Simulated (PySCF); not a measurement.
# One shape, several levels: C2H5N (ethanimine)

We compute a comparison of 3 runs (HF/x2c-SVPall, HF/x2c-TZVPall, HF/x2c-TZVPPall) of C2H5N (ethanimine). The job is set up through a Python script.

The calculation is run with PySCF 2.14.0.

## (1) Starting point

The species is C2H5N (8 atoms), meant as a singlet with charge 0. SMILES: `[H]/N=C\C`. The shape is that of a PBE0-D4/def2-TZVP optimisation.

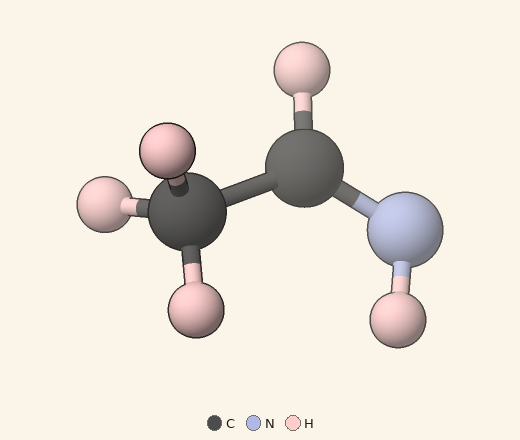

The structure, seen from a chosen angle (carbon dark grey, nitrogen light blue, hydrogen pink).

## (2) Energy and one-electron properties at HF/x2c-SVPall (sfX2C) (run 1)

calc.py reads:

```python
# CC=N
import numpy
from pyscf import gto, scf, lo

mol = gto.M(
    atom='''
C   -0.471200   0.591900  -0.316000
C    0.663100  -0.171000   0.284300
N    0.697800  -1.395000   0.593600
H   -0.168400   1.032800  -1.270700
H   -1.342300  -0.045400  -0.480200
H   -0.756700   1.422800   0.336400
H    1.571900   0.409700   0.476500
H   -0.194200  -1.845700   0.376100
''',
    spin=0,
    max_memory=1860,
    verbose=3,
    basis='x2c-svpall',
    charge=0,
)

mf = scf.RHF(mol)
mf = mf.sfx2c1e()
mf.conv_tol = 1e-10
mf.kernel()
if not mf.converged:
    mf = mf.newton().run(mf.mo_coeff, mf.mo_occ)

etot = mf.e_tot
print('E = %.10f Eh' % etot)
dip = mf.dip_moment()
pop, q = mf.mulliken_pop()
quad = mf.quad_moment()
occ = mf.mo_coeff[:, mf.mo_occ > 0]
iaos = lo.vec_lowdin(lo.iao.iao(mol, occ), mf.get_ovlp())
c = iaos.T @ mf.get_ovlp() @ occ
pop_iao, q_iao = scf.hf.mulliken_pop(lo.iao.reference_mol(mol), (c * mf.mo_occ[mf.mo_occ > 0]) @ c.T, numpy.eye(c.shape[0]), verbose=0)
print('IAO charges', numpy.round(q_iao, 4))
```

The run is started by

```console
OMP_NUM_THREADS=1 python calc.py
```

The log of the run:

```text
converged SCF energy = -133.033288365874
E = -133.0332883659 Eh
Dipole moment(X, Y, Z, Debye): -1.65512,  1.78844, -1.03961
 ** Mulliken pop  **
pop of  0 C 1s            1.98904
pop of  0 C 2s            0.85857
pop of  0 C 3s            0.18885
pop of  0 C 2px           0.68477
pop of  0 C 2py           0.69567
pop of  0 C 2pz           0.68579
pop of  0 C 3px           0.27170
pop of  0 C 3py           0.30507
pop of  0 C 3pz           0.32576
pop of  0 C 3dxy          0.01101
pop of  0 C 3dyz          0.00907
pop of  0 C 3dz^2         0.00582
pop of  0 C 3dxz          0.00572
pop of  0 C 3dx2-y2       0.00406
pop of  1 C 1s            1.99007
pop of  1 C 2s            0.90378
pop of  1 C 3s            0.27007
pop of  1 C 2px           0.69260
pop of  1 C 2py           0.75120
pop of  1 C 2pz           0.51434
pop of  1 C 3px           0.28262
pop of  1 C 3py           0.18542
pop of  1 C 3pz           0.34139
pop of  1 C 3dxy          0.02834
pop of  1 C 3dyz          0.01690
pop of  1 C 3dz^2         0.00672
pop of  1 C 3dxz          0.00440
pop of  1 C 3dx2-y2       0.01656
pop of  2 N 1s            1.99054
pop of  2 N 2s            1.01558
pop of  2 N 3s            0.54511
pop of  2 N 2px           0.81972
pop of  2 N 2py           0.79894
pop of  2 N 2pz           0.65924
pop of  2 N 3px           0.49788
pop of  2 N 3py           0.35792
pop of  2 N 3pz           0.54528
pop of  2 N 3dxy          0.00621
pop of  2 N 3dyz          0.00803
pop of  2 N 3dz^2         0.00413
pop of  2 N 3dxz          0.00168
pop of  2 N 3dx2-y2       0.01016
pop of  3 H 1s            0.74856
pop of  3 H 2s            0.16937
pop of  3 H 2px           0.00470
pop of  3 H 2py           0.00650
pop of  3 H 2pz           0.01505
pop of  4 H 1s            0.75492
pop of  4 H 2s            0.18318
pop of  4 H 2px           0.01285
pop of  4 H 2py           0.00839
pop of  4 H 2pz           0.00416
pop of  5 H 1s            0.74857
pop of  5 H 2s            0.16938
pop of  5 H 2px           0.00472
pop of  5 H 2py           0.01231
pop of  5 H 2pz           0.00922
pop of  6 H 1s            0.76523
pop of  6 H 2s            0.16358
pop of  6 H 2px           0.01434
pop of  6 H 2py           0.00544
pop of  6 H 2pz           0.00283
pop of  7 H 1s            0.73604
pop of  7 H 2s            0.10800
pop of  7 H 2px           0.02318
pop of  7 H 2py           0.01491
pop of  7 H 2pz           0.00883
 ** Mulliken atomic charges  **
charge of    0C =     -0.04089
charge of    1C =     -0.00441
charge of    2N =     -0.26043
charge of    3H =      0.05581
charge of    4H =      0.03650
charge of    5H =      0.05580
charge of    6H =      0.04858
charge of    7H =      0.10904
Traceless quadrupole moment (Debye*A):

IAO charges [-0.3875  0.0981 -0.4486  0.1354  0.1226  0.1354  0.1193  0.2254]
```

It took 1.4 s on 1 thread of Arm Neoverse V1, shared host; peak memory 0.14 GiB.

Atomic charges (e):

```csv
atom,Mulliken,IAO
C1,-0.041,-0.388
C2,-0.004,+0.098
N3,-0.260,-0.449
H4,+0.056,+0.135
H5,+0.036,+0.123
H6,+0.056,+0.135
H7,+0.049,+0.119
H8,+0.109,+0.225
```

## (3) The charge distribution at HF/x2c-TZVPall (sfX2C) (run 2)

job.py reads:

```python
import numpy
from pyscf import gto, scf, lo

mol = gto.M(
    atom='''
C     -0.471200     0.591900    -0.316000
C      0.663100    -0.171000     0.284300
N      0.697800    -1.395000     0.593600
H     -0.168400     1.032800    -1.270700
H     -1.342300    -0.045400    -0.480200
H     -0.756700     1.422800     0.336400
H      1.571900     0.409700     0.476500
H     -0.194200    -1.845700     0.376100
''',
    verbose=4,
    basis='x2c-tzvpall',
    max_memory=1860,
)

mf = mol.RHF()
mf = mf.sfx2c1e()
mf.conv_tol = 1e-10
mf.kernel()
if not mf.converged:
    mf = mf.newton().run(mf.mo_coeff, mf.mo_occ)

energy = mf.e_tot
print('E(%s) = %.9f' % ('HF', energy))
dip = mf.dip_moment()
pop, q = mf.mulliken_pop()
quad = mf.quad_moment()
occ = mf.mo_coeff[:, mf.mo_occ > 0]
iaos = lo.vec_lowdin(lo.iao.iao(mol, occ), mf.get_ovlp())
c = iaos.T @ mf.get_ovlp() @ occ
pop_iao, q_iao = scf.hf.mulliken_pop(lo.iao.reference_mol(mol), (c * mf.mo_occ[mf.mo_occ > 0]) @ c.T, numpy.eye(c.shape[0]), verbose=0)
print('IAO charges', numpy.round(q_iao, 4))
```

The run is started by

```console
OMP_NUM_THREADS=1 python job.py
```

The log of the run:

```text
PySCF version 2.14.0

[... 68 lines left out ...]
converged SCF energy = -133.185871807344
[... 1 line left out ...]
Dipole moment(X, Y, Z, Debye): -1.64220,  1.91158, -1.06469
[... 135 lines left out ...]
IAO charges [-0.4028  0.1065 -0.4785  0.141   0.1295  0.141   0.1267  0.2365]
```

Wall time 4.8 s (1 thread of Arm Neoverse V1, shared host); peak memory 0.35 GiB.

Atomic charges (e):

```csv
atom,Mulliken,IAO
C1,-0.255,-0.403
C2,+0.056,+0.106
N3,-0.439,-0.478
H4,+0.117,+0.141
H5,+0.098,+0.130
H6,+0.117,+0.141
H7,+0.103,+0.127
H8,+0.203,+0.236
```

## (4) Energy and one-electron properties at HF/x2c-TZVPPall (sfX2C) (run 3)

calc.py reads:

```python
import numpy
from pyscf import gto, scf, lo

mol = gto.M(
    atom='''
C     -0.890439     1.118529    -0.597153
C      1.253077    -0.323143     0.537249
N      1.318651    -2.636168     1.121741
H     -0.318230     1.951709    -2.401275
H     -2.536579    -0.085794    -0.907446
H     -1.429956     2.688702     0.635704
H      2.970460     0.774221     0.900454
H     -0.366985    -3.487868     0.710726
''',
    unit='bohr',
    basis='x2c-tzvppall',
    verbose=4,
    max_memory=1860,
)

mf = mol.RHF()
mf = mf.sfx2c1e()
mf.conv_tol = 1e-10
mf.kernel()
if not mf.converged:
    mf = mf.newton().run(mf.mo_coeff, mf.mo_occ)

e_tot = mf.e_tot
print('E = %.10f Eh' % e_tot)
dip = mf.dip_moment()
pop, q = mf.mulliken_pop()
quad = mf.quad_moment()
occ = mf.mo_coeff[:, mf.mo_occ > 0]
iaos = lo.vec_lowdin(lo.iao.iao(mol, occ), mf.get_ovlp())
c = iaos.T @ mf.get_ovlp() @ occ
pop_iao, q_iao = scf.hf.mulliken_pop(lo.iao.reference_mol(mol), (c * mf.mo_occ[mf.mo_occ > 0]) @ c.T, numpy.eye(c.shape[0]), verbose=0)
print('IAO charges', numpy.round(q_iao, 4))
```

The run is started by

```console
OMP_NUM_THREADS=1 python calc.py
```

The log of the run:

```text
PySCF version 2.14.0

[... 68 lines left out ...]
converged SCF energy = -133.188142562335
[... 1 line left out ...]
Dipole moment(X, Y, Z, Debye): -1.62950,  1.91013, -1.05968
[... 175 lines left out ...]
IAO charges [-0.4041  0.1066 -0.4797  0.1414  0.1301  0.1414  0.1268  0.2375]
```

Wall time 11 s (1 thread of Arm Neoverse V1, shared host); peak memory 0.81 GiB.

Atomic charges (e):

```csv
atom,Mulliken,IAO
C1,-0.119,-0.404
C2,+0.124,+0.107
N3,-0.390,-0.480
H4,+0.064,+0.141
H5,+0.054,+0.130
H6,+0.064,+0.141
H7,+0.054,+0.127
H8,+0.148,+0.237
```

## (5) Overview of the runs

```csv
run,level,energy (Eh),dipole moment (D),HOMO energy (eV),LUMO energy (eV),wall time
1,HF/x2c-SVPall (sfX2C),-133.033288,2.65,-11.33,4.72,1.4 s
2,HF/x2c-TZVPall (sfX2C),-133.185872,2.74,-11.41,3.75,4.8 s
3,HF/x2c-TZVPPall (sfX2C),-133.188143,2.73,-11.41,3.76,11 s
```

## (6) Results

| quantity | value |
| --- | --- |
| run 3: total energy | -133.18814 Eh |
| run 3: dipole moment | 2.73 D |
| run 3: HOMO energy | -11.41 eV |
| run 3: LUMO energy | 3.76 eV |
| run 3: HOMO–LUMO gap | 15.17 eV |

In words: The dipole moment (its size) runs from 2.65 D (HF/x2c-SVPall) to 2.74 D (HF/x2c-TZVPall). The HOMO–LUMO gap runs from 15.16 eV (HF/x2c-TZVPall) to 16.05 eV (HF/x2c-SVPall). All runs together took 17 s, the longest 11 s.
